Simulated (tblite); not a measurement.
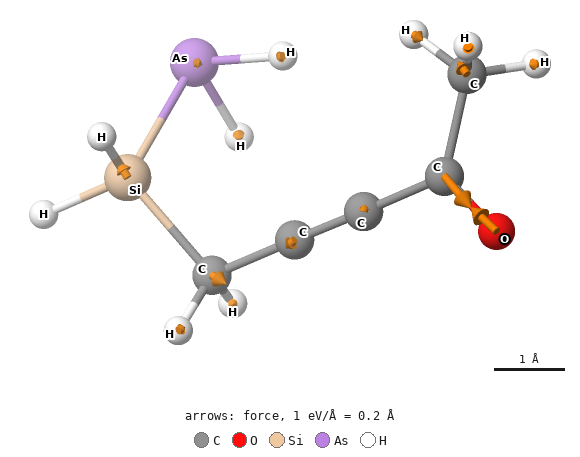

Starting geometry of C$_{5}$H$_{9}$AsOSi with the computed forces as orange arrows. The picture is a ball-and-stick view, seen at a tilt.

Theory: GFN2-xTB geometry optimisation, gas phase in tblite. 

Q: Is this structure relaxed? If not, where do the atoms go?

A: It isn't relaxed: the largest force vector, on a C atom, is 3.61 eV/Å. The final displacements have little in common with the starting forces (cosine between the two patterns 0.18). The energy falls by 10.1 kcal/mol in 198 geometry steps. An H atom moves most after the best rigid fit: 2.38 Å. Largest moves by element: H 2.38 Å, O 1.40 Å, As 1.14 Å, C 0.53 Å, Si 0.27 Å. Among the contacts that change: C–Si 1.864 → 1.934 Å, As–H 1.565 → 1.501 Å, C–O 1.263 → 1.209 Å, C–C 1.468 → 1.429 Å. Among the angles between lasting bonds that change: As–Si–H 109.5° → 118.3°, C–C–C 120.9° → 112.6°, C–C–C 178.8° → 173.2°. Among other motions, groups turn about As–Si by about 115°, C–C by about 55°, C–Si by about 25°.

Run time: the GFN2-xTB geometry optimisation behind this (17 atoms in its input) took 4.3 s of wall time on one thread of Intel Xeon at 2.7 GHz, with a peak memory of 0.18 GiB. The host was shared with other jobs, which can slow a run.
